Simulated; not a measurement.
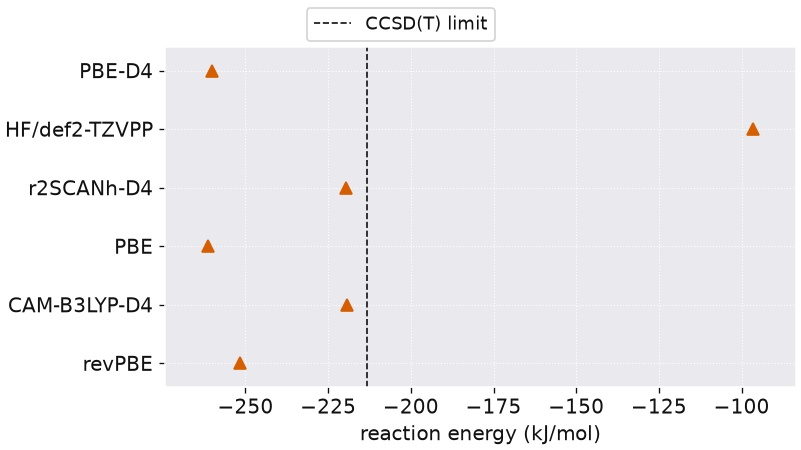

Electronic reaction energy of CH₅F₂GeN (C[NH][GeH]([F])[F]) + F ([F]) [doublet] → CH₄F₂GeN (C[NH][Ge]([F])[F]) [doublet] + HF (F) (SMILES in brackets) at several levels (functionals in def2-TZVPP unless a basis is named), isolated molecules at PBE0-D4 triple-zeta geometries, minima by their frequencies, no zero-point or thermal terms. The line is frozen-core CCSD(T) at the basis limit (MP2 extrapolated from triple and quadruple zeta, plus CCSD(T) less MP2 in a smaller set). No dispersion term is added to PBE and revPBE. The limit lies 12.5 kJ/mol from CCSD(T)/def2-TZVPP, so the line itself is uncertain by a part of that.

### What do zero-point energy and temperature add?

Zero-point change 1.4 kJ/mol; at 298.15 K and 1 bar the CCSD(T) limit plus thermal terms gives an enthalpy of reaction of −209.8 and a free energy of −214.5 kJ/mol (harmonic PBE0-D4 modes, ideal gas).

### Give the values.

```tsv
level	kJ/mol	less CCSD(T) limit
PBE-D4	−260.1	−46.9
HF/def2-TZVPP	−96.6	116.6
r2SCANh-D4	−219.5	−6.3
PBE	−261.2	−48.0
CAM-B3LYP-D4	−219.3	−6.1
revPBE	−251.6	−38.4
CCSD(T) limit	−213.2	0.0
```

Note: no scalar relativity up to krypton; outer-core shells are correlated without core-valence functions, which makes the correlated values less sure; one conformer of each flexible molecule.
